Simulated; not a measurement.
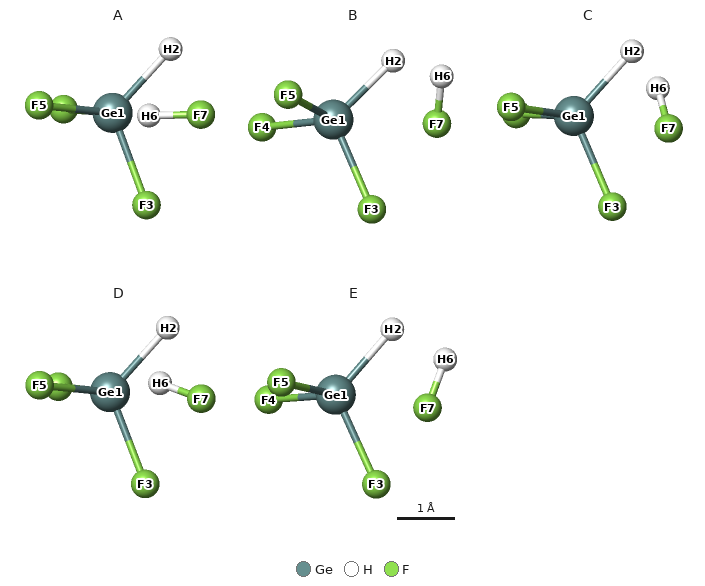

5 geometries from one relaxation of GeH₂F₄, in shuffled order. A ball-and-stick model, seen from a free direction.

The run was meant to prepare an end point of a later path (reaction) calculation, from a guessed geometry; whether the relaxed structure still is that end point isn't judged here.

Computed with an electronic-structure code, RKS BLYP-D4/def2-SVP. Set-up: no spin polarisation; force threshold 0.03 eV/Å; at most 50 steps.

Question: Put them in the order of the run, from the start to the converged end.

Answer: B, E, C, D, A. They are steps 0, 5, 8, 13, 20, at +36.1 kJ/mol, +24.4 kJ/mol, +18.8 kJ/mol, +6.28 kJ/mol relative to the last. The energy falls by 36.1 kJ/mol in 17 accepted moves (20 points after the start). The largest force component goes from 1 to 0.005 eV/Å. The line search rejected the trial steps at points 1, 9, 16 of the run, counted from 0. H6 moves most after the best rigid fit: 1.28 Å. Largest moves by element: H 1.28 Å, F 0.77 Å, Ge 0.28 Å. Near-neighbour distances that change, for instance: Ge1–F7 3.064 → 2.740 Å, Ge1–F4 1.737 → 1.773 Å, H6–F7 0.918 → 0.949 Å, Ge1–H2 1.521 → 1.528 Å. Bond angles that change, for instance: H2–Ge1–F3 112.7° → 116.4°, F4–Ge1–F5 106.0° → 102.7°. The run took 17 s on 2 threads of Intel(R) Xeon(R) 6975P-C (Granite Rapids) (shared host), peak memory 0.15 GiB.
